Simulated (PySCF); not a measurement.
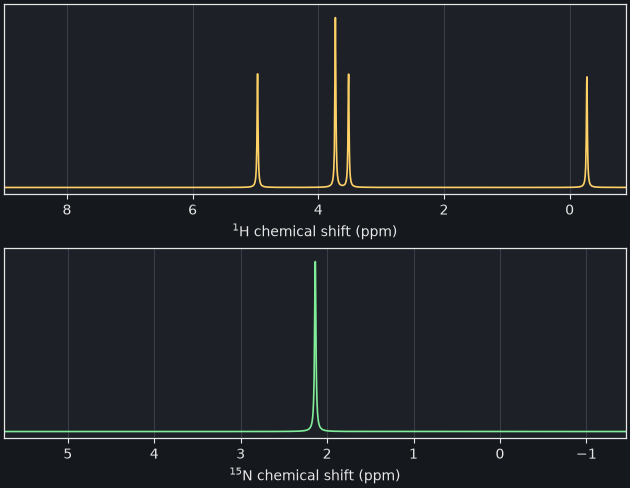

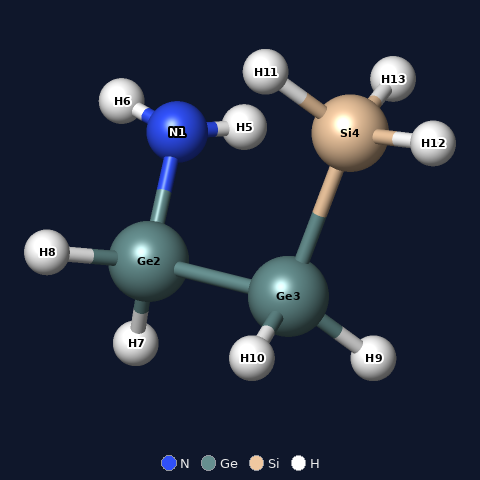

Spectrum and numbered structure of Ge₂SiNH₉, SMILES [NH2][GeH2][GeH2][SiH3], singlet. GIAO shifts, PBE0/pcSseg-1 (IEF-PCM cyclohexane), PySCF, at a PBE0-D3(BJ)/def2-SVP geometry (no frequency check), against TMS for ¹H and NH₃ for ¹⁵N computed at the same level (¹⁵N: a single molecule, while the usual scales start at liquid NH₃ or nitromethane; multiply bonded nitrogen can come out tens of ppm too deshielded). fully decoupled, line heights follow the number of nuclei, widths are arbitrary (no quadrupolar broadening); values of one conformer, averaged over nuclei that symmetry, rotation about single bonds or inversion at nitrogen exchange, these motions taken as fast; other conformers aren't averaged in. Protons on N, O or S are those of the isolated molecule, without hydrogen bonds to neighbours or exchange.

### Assign the ¹H signals to the numbered atoms.

```tsv
δ (ppm)	nuclei	atoms
4.97	2	H7, H8
3.73	3	H11, H12, H13
3.52	2	H9, H10
−0.27	2	H5, H6
```

### Where does the ¹⁵N line lie?

At 2.1 ppm (N1).

Caveats: relativity, spin-orbit coupling included, is left out, which matters for Ge nuclei and their neighbours.

Timing: the PBE0/pcSseg-1 NMR shielding run behind this (13 atoms in its input) needed 20 s on one thread (processor not recorded).
